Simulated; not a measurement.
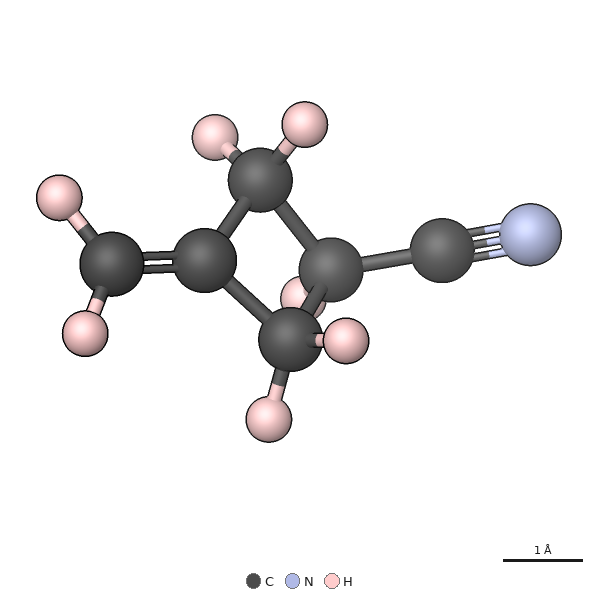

The picture shows the input geometry.

Input:

```yaml
crystal:
  periodic: [false, false, false]
  atoms:
    - {symbol: C, position_ang: [-0.792326, -1.442325, 1.572017]}
    - {symbol: C, position_ang: [-0.274783, -0.630855, 0.668904]}
    - {symbol: C, position_ang: [0.263989, 0.778848, 0.717208]}
    - {symbol: C, position_ang: [0.023721, 0.856453, -0.817459]}
    - {symbol: C, position_ang: [1.069207, 1.431537, -1.633719]}
    - {symbol: N, position_ang: [1.917157, 1.874001, -2.273073]}
    - {symbol: C, position_ang: [-0.138709, -0.690264, -0.833715]}
    - {symbol: H, position_ang: [-1.185666, -2.414481, 1.296735]}
    - {symbol: H, position_ang: [-0.841450, -1.162737, 2.618578]}
    - {symbol: H, position_ang: [1.330338, 0.810322, 0.954876]}
    - {symbol: H, position_ang: [-0.260608, 1.509426, 1.333248]}
    - {symbol: H, position_ang: [-0.921560, 1.353374, -1.042727]}
    - {symbol: H, position_ang: [0.783749, -1.183608, -1.150327]}
    - {symbol: H, position_ang: [-0.973078, -1.089680, -1.410548]}
basis:
  gaussian: {orbitals: "6-31G*"}
hamiltonian: {xc: {name: r2SCAN}, dispersion: d3bj}
md: {timestep: 1 fs, n_steps: 50, ensemble: nvt_nose_hoover, temperature: 500, initial_velocities: maxwell_boltzmann, seed: 428}
```

It was started with:

```sh
dft run in.yaml --threads 2 --pin off --events-out ev --progress --plain --max-ram 31744MiB --backend cpu
```

What the program printed (its end):

```
mean field -7818.85738557 eV, -287.3377091079 hartree, gradient 1.1e-5 eV, S^2 0.000000; 1 other end points of the search recorded, 0 dependent functions left out
the calculation of the forces begins
reference -7818.85739294 eV, -287.3377093787 hartree; 25, 25 occupied and 94, 94 virtual orbitals, 1466 factors
md step    50: t =    50.00 fs  T =   276.2 K  F+E_penalty+E_count = -7818.95315932 eV  E_kin = 0.428439 eV  conserved = -7818.57458153 eV  (53 SCF iters, 3 dispersion substeps)
Total energy: -7818.95316669 eV, -287.3412289990 hartree
Atom 0 at    -0.932507    -1.356162     1.643404 Å, force     1.078532     1.257694    -0.495420 eV/Å
Atom 1 at    -0.296216    -0.641542     0.681079 Å, force    -0.624392    -1.764794     0.189549 eV/Å
Atom 2 at     0.399221     0.687431     0.688655 Å, force    -2.449439     2.200073     0.630471 eV/Å
Atom 3 at     0.060765     0.792539    -0.821224 Å, force     0.575894    -1.007036    -1.100453 eV/Å
Atom 4 at     1.035494     1.426898    -1.691118 Å, force     1.448332     1.488648    -0.579055 eV/Å
Atom 5 at     1.883009     2.040988    -2.245153 Å, force    -1.422815    -1.196912     0.707258 eV/Å
Atom 6 at    -0.079374    -0.766380    -0.876022 Å, force    -0.940984    -0.431659     1.456664 eV/Å
Atom 7 at    -1.416548    -2.300059     1.574414 Å, force    -0.370512    -0.857179    -0.945889 eV/Å
Atom 8 at    -0.940383    -1.050292     2.681779 Å, force     0.190792     0.663585     0.179938 eV/Å
Atom 9 at     1.451577     0.629415     0.864947 Å, force     0.948184     0.023188     0.161728 eV/Å
Atom 10 at    -0.091285     1.557309     1.282377 Å, force     1.009035    -1.435979    -0.512625 eV/Å
Atom 11 at    -0.952307     1.150683    -1.024502 Å, force     0.072492     0.485377     0.250325 eV/Å
Atom 12 at     0.794914    -1.370754    -1.093536 Å, force     0.751041     0.304384    -0.041352 eV/Å
Atom 13 at    -0.872056    -1.200323    -1.496160 Å, force    -0.266159     0.270610     0.098861 eV/Å
Dipole moment:    -0.516803    -0.438582     0.455549 e Å
```

The calculation finished and met its thresholds.

Cost: the run behind this (14 atoms in its input) took 2.8 min of wall time on 2 threads of AMD EPYC 7R13. The host was shared, so the time is rough. The program was a development build.
